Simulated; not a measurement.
# Sodium, beta-Sn type under BLYP: structure, energy and stiffness, part 2 of 2

What does BLYP give for sodium in the beta-Sn type structure? We relax it, solve it on a dense k-mesh, then scale the cell to 7 volumes from 88 to 112 % of the relaxed one and try a fit of the equation of state. Spin polarisation is left out. The k-meshes are 10×10×7 for the relaxation; 17×17×16 for the dense run; 11×11×11 for the volumes.

DFT, BLYP, plane waves (420 eV) with PAW, scalar-relativistic.

**7. At 100 % of the relaxed volume**

Input file input.yaml:

```yaml
crystal:
  lattice:
    - [-4.4331571916, 4.4392521385, 1.8268816197]
    - [4.4392521385, -4.4331571916, 1.8268816197]
    - [2.3084063853, 2.3084063853, -1.8157187133]
  atoms:
    - { symbol: Na, position: [0.0001392635, 0.9998607365, 1.0] }
    - { symbol: Na, position: [0.7498607365, 0.2501392635, 0.5] }
hamiltonian:
  xc: blyp
  pseudopotentials:
    kind: paw
    paw:
      Na: "pseudopotentials/Na.paw"
basis:
  ecutwfc: 420
  fft_grid_basis: typed
kpoints:
  mp_grid: { grid: [11, 11, 11], shift: [0, 0, 0] }
magnetization:
  spin_polarized: false
scf:
  occupations: { method: fermi_dirac, width: 0.1 }
  lower_state_search: "off"
output:
  stress: true
```

What it wrote, cut to the lines that bear on the results:

```text
Warning: RAYON_NUM_THREADS=2 ignored (pool sized by the plan → 2); use --threads N
[...]
Pseudopotentials: kind: paw
Pseudopotential: Na, paw, valence charge 9, recommended cutoff 420 eV (normal), <dir>
Functional definition: BLYP
[...]
Crystal: 2 atoms, lattice volume = 74.931 Å³
Basis set: ecut = 420 eV, 1467 PW (Γ), exchange–correlation on 90×90×50 points (8 copies of the dense FFT grid, shifted against one another)
Bands: 13, of which v1, the nominal top of the filled ones, is band 9 counted from 1 (8 counted from 0)
Symmetry: 4 space group operations
Space group: C2/c (ITA 15), of the structure as read, at distance tolerance 4.2e-5 Å
k-points: 366 of 1331
[...]
SCF iter   1: F=—  HF=-2978.719680 eV  |F-HF|=—  |Δ(HF+E_count)|=         —  Δρ=1.02e-3  dr2=8.62e-4  ethr=1.77e-3  ⟨swp⟩=4.3  Hψ=24419  notcnv=0
[...]
SCF iter   7: F=-2978.720665 eV  HF=-2978.720665 eV  |F-HF|=2.79e-8  |Δ(HF+E_count)|=   5.84e-7  Δρ=4.03e-6  dr2=1.78e-8  ethr=5.56e-10  ⟨swp⟩=2.8  Hψ=18174  notcnv=0
[...]
SCF converged after 7 iterations
Free energy (F): -2978.720665 eV
[...]
E sigma→0 (E₀):  -2978.704951 eV
Entropy (-TS):   -0.031427 eV (-15.714 meV/atom)
Fermi energy:    2.128866 eV
[...]
--- Stress (GPa, compression-positive) ---
        0.075649       0.057486      -0.009559
        0.057486       0.075649      -0.009559
       -0.009559      -0.009559      -0.060203
  P = ⅓ Tr σ = 0.0304 GPa (0.304 kbar)
```

Wall time 4.8 s (2 threads of Intel Xeon 6975P-C (Granite Rapids), shared host); peak memory 0.63 GiB.

**8. At 104 % of the relaxed volume**

input.yaml: that of step 7 with these lines changed.

```diff
@@ -2,5 +2,5 @@
   lattice:
-    - [-4.4331571916, 4.4392521385, 1.8268816197]
-    - [4.4392521385, -4.4331571916, 1.8268816197]
-    - [2.3084063853, 2.3084063853, -1.8157187133]
+    - [-4.4914948973, 4.4976700501, 1.8509222926]
+    - [4.4976700501, -4.4914948973, 1.8509222926]
+    - [2.3387836371, 2.3387836371, -1.8396124891]
   atoms:
```

What it wrote, cut to the lines that bear on the results:

```text
Warning: RAYON_NUM_THREADS=2 ignored (pool sized by the plan → 2); use --threads N
[...]
Pseudopotentials: kind: paw
Pseudopotential: Na, paw, valence charge 9, recommended cutoff 420 eV (normal), <dir>
Functional definition: BLYP
[...]
Crystal: 2 atoms, lattice volume = 77.929 Å³
Basis set: ecut = 420 eV, 1513 PW (Γ), exchange–correlation on 90×90×54 points (8 copies of the dense FFT grid, shifted against one another)
Bands: 13, of which v1, the nominal top of the filled ones, is band 9 counted from 1 (8 counted from 0)
Symmetry: 4 space group operations
Space group: C2/c (ITA 15), of the structure as read, at distance tolerance 4.3e-5 Å
k-points: 366 of 1331
[...]
SCF iter   1: F=—  HF=-2978.717538 eV  |F-HF|=—  |Δ(HF+E_count)|=         —  Δρ=1.03e-3  dr2=9.64e-4  ethr=1.77e-3  ⟨swp⟩=4.2  Hψ=24400  notcnv=0
[...]
SCF iter   7: F=-2978.718746 eV  HF=-2978.718746 eV  |F-HF|=3.70e-8  |Δ(HF+E_count)|=   6.69e-8  Δρ=4.63e-6  dr2=2.38e-8  ethr=5.56e-10  ⟨swp⟩=2.7  Hψ=18167  notcnv=0
[...]
SCF converged after 7 iterations
Free energy (F): -2978.718746 eV
[...]
E sigma→0 (E₀):  -2978.702679 eV
Entropy (-TS):   -0.032135 eV (-16.068 meV/atom)
Fermi energy:    1.963034 eV
[...]
--- Stress (GPa, compression-positive) ---
       -0.187044       0.045844      -0.008527
        0.045844      -0.187044      -0.008527
       -0.008527      -0.008527      -0.306986
  P = ⅓ Tr σ = -0.2270 GPa (-2.270 kbar)
```

Run time: 4.6 s. Hardware: 2 threads of Intel Xeon 6975P-C (Granite Rapids), shared host; peak memory 0.64 GiB.

**9. At 108 % of the relaxed volume**

input.yaml: that of step 8 with these lines changed.

```diff
@@ -2,5 +2,5 @@
   lattice:
-    - [-4.4914948973, 4.4976700501, 1.8509222926]
-    - [4.4976700501, -4.4914948973, 1.8509222926]
-    - [2.3387836371, 2.3387836371, -1.8396124891]
+    - [-4.5483552993, 4.5546086269, 1.8743541762]
+    - [4.5546086269, -4.5483552993, 1.8743541762]
+    - [2.3683916364, 2.3683916364, -1.8629011954]
   atoms:
```

What it wrote, cut to the lines that bear on the results:

```text
Warning: RAYON_NUM_THREADS=2 ignored (pool sized by the plan → 2); use --threads N
[...]
Pseudopotentials: kind: paw
Pseudopotential: Na, paw, valence charge 9, recommended cutoff 420 eV (normal), <dir>
Functional definition: BLYP
[...]
Crystal: 2 atoms, lattice volume = 80.926 Å³
Basis set: ecut = 420 eV, 1589 PW (Γ), exchange–correlation on 90×90×54 points (8 copies of the dense FFT grid, shifted against one another)
Bands: 13, of which v1, the nominal top of the filled ones, is band 9 counted from 1 (8 counted from 0)
Symmetry: 4 space group operations
Space group: C2/c (ITA 15), of the structure as read, at distance tolerance 4.3e-5 Å
k-points: 366 of 1331
[...]
SCF iter   1: F=—  HF=-2978.711091 eV  |F-HF|=—  |Δ(HF+E_count)|=         —  Δρ=1.04e-3  dr2=1.09e-3  ethr=1.77e-3  ⟨swp⟩=4.2  Hψ=24370  notcnv=0
[...]
SCF iter   7: F=-2978.712451 eV  HF=-2978.712451 eV  |F-HF|=3.29e-8  |Δ(HF+E_count)|=   1.11e-6  Δρ=4.29e-6  dr2=1.54e-8  ethr=5.56e-10  ⟨swp⟩=4.5  Hψ=13784  notcnv=0
[...]
SCF converged after 7 iterations
Free energy (F): -2978.712451 eV
[...]
E sigma→0 (E₀):  -2978.696031 eV
Entropy (-TS):   -0.032841 eV (-16.420 meV/atom)
Fermi energy:    1.809721 eV
[...]
--- Stress (GPa, compression-positive) ---
       -0.403819       0.035165      -0.007582
        0.035165      -0.403819      -0.007582
       -0.007582      -0.007582      -0.509459
  P = ⅓ Tr σ = -0.4390 GPa (-4.390 kbar)
```

Run time: 4.8 s. Hardware: 2 threads of Intel Xeon 6975P-C (Granite Rapids), shared host; peak memory 0.65 GiB.

**10. At 112 % of the relaxed volume**

input.yaml: that of step 9 with these lines changed.

```diff
@@ -2,5 +2,5 @@
   lattice:
-    - [-4.5483552993, 4.5546086269, 1.8743541762]
-    - [4.5546086269, -4.5483552993, 1.8743541762]
-    - [2.3683916364, 2.3683916364, -1.8629011954]
+    - [-4.603828514, 4.6101581092, 1.897214407]
+    - [4.6101581092, -4.603828514, 1.897214407]
+    - [2.397277308, 2.397277308, -1.8856217419]
   atoms:
```

What it wrote, cut to the lines that bear on the results:

```text
Warning: RAYON_NUM_THREADS=2 ignored (pool sized by the plan → 2); use --threads N
[...]
Pseudopotentials: kind: paw
Pseudopotential: Na, paw, valence charge 9, recommended cutoff 420 eV (normal), <dir>
Functional definition: BLYP
[...]
Crystal: 2 atoms, lattice volume = 83.923 Å³
Basis set: ecut = 420 eV, 1649 PW (Γ), exchange–correlation on 96×96×54 points (8 copies of the dense FFT grid, shifted against one another)
Bands: 13, of which v1, the nominal top of the filled ones, is band 9 counted from 1 (8 counted from 0)
Symmetry: 4 space group operations
Space group: C2/c (ITA 15), of the structure as read, at distance tolerance 4.4e-5 Å
k-points: 366 of 1331
[...]
SCF iter   1: F=—  HF=-2978.700940 eV  |F-HF|=—  |Δ(HF+E_count)|=         —  Δρ=1.05e-3  dr2=1.22e-3  ethr=1.77e-3  ⟨swp⟩=4.2  Hψ=24341  notcnv=0
[...]
SCF iter   7: F=-2978.702550 eV  HF=-2978.702550 eV  |F-HF|=4.15e-8  |Δ(HF+E_count)|=   1.39e-6  Δρ=4.81e-6  dr2=1.94e-8  ethr=5.56e-10  ⟨swp⟩=4.7  Hψ=16286  notcnv=0
[...]
SCF converged after 7 iterations
Free energy (F): -2978.702550 eV
[...]
E sigma→0 (E₀):  -2978.685778 eV
Entropy (-TS):   -0.033545 eV (-16.772 meV/atom)
Fermi energy:    1.667582 eV
[...]
--- Stress (GPa, compression-positive) ---
       -0.582737       0.025393      -0.006687
        0.025393      -0.582737      -0.006687
       -0.006687      -0.006687      -0.675527
  P = ⅓ Tr σ = -0.6137 GPa (-6.137 kbar)
```

Run time: 5.1 s. Hardware: 2 threads of Intel Xeon 6975P-C (Granite Rapids), shared host; peak memory 0.67 GiB.

**11. Fitting the volumes**

All volumes keep the relaxed shape and fractional coordinates.

| V (Å³/atom) | E − E₀ (meV/atom) | P from the stress (GPa) | P from the fit (GPa) |
| --- | --- | --- | --- |
| 32.970 | 15.0 | 1.19 | 1.17 |
| 34.468 | 6.3 | 0.72 | 0.70 |
| 35.967 | 1.5 | 0.34 | 0.32 |
| 37.466 | 0.0 | 0.03 | 0.01 |
| 38.964 | 1.1 | -0.23 | -0.25 |
| 40.463 | 4.5 | -0.44 | -0.46 |
| 41.962 | 9.6 | -0.61 | -0.63 |

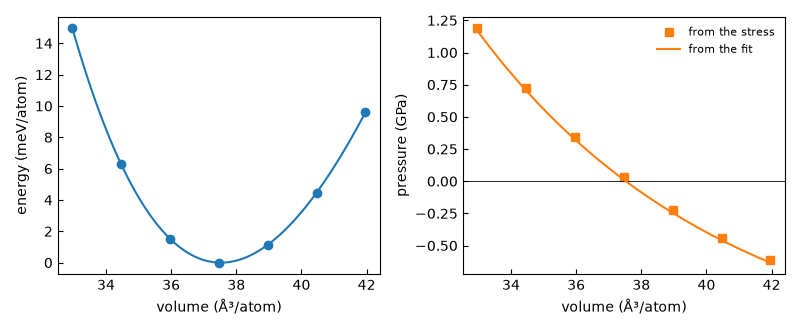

Energy and pressure against volume; the lines are the Birch-Murnaghan fit.

Fit (Birch-Murnaghan, third order): V₀ = 37.526 Å³/atom, B₀ = 7.0 GPa, B₀′ = 3.9, largest residual 0.01 meV/atom.

**12. Results**

What follows sums up all 2 parts.

```
                      quantity                                                value
space group (spins left aside)                                        C2/c (No. 15)
             conventional cell  a = 3.654 Å, b = 12.547 Å, c = 3.736 Å, β = 118.95°
                        volume                                       37.466 Å³/atom
             shortest distance                                              3.653 Å
               gap on the mesh                         none (levels filled in part)
               relative to bcc                                          +7 meV/atom
                   V₀, B₀, B₀′                         37.526 Å³/atom, 7.0 GPa, 3.9
```

**Reading.** From the guessed start the volume shrank by 5.4 % in 22 steps. What began as beta-Sn type has relaxed into C2/c. What follows belongs to that structure, not to the type named at the start. The mesh has less symmetry than the lattice, which may have let the distortion in. Against the reference form of sodium (bcc, computed apart with the same settings) it stands 7 meV/atom higher. No gap shows: it is a metal or semimetal at this level. The fitted modulus is 7.0 GPa, a soft solid; letting shape and positions relax at each volume could only lower it.
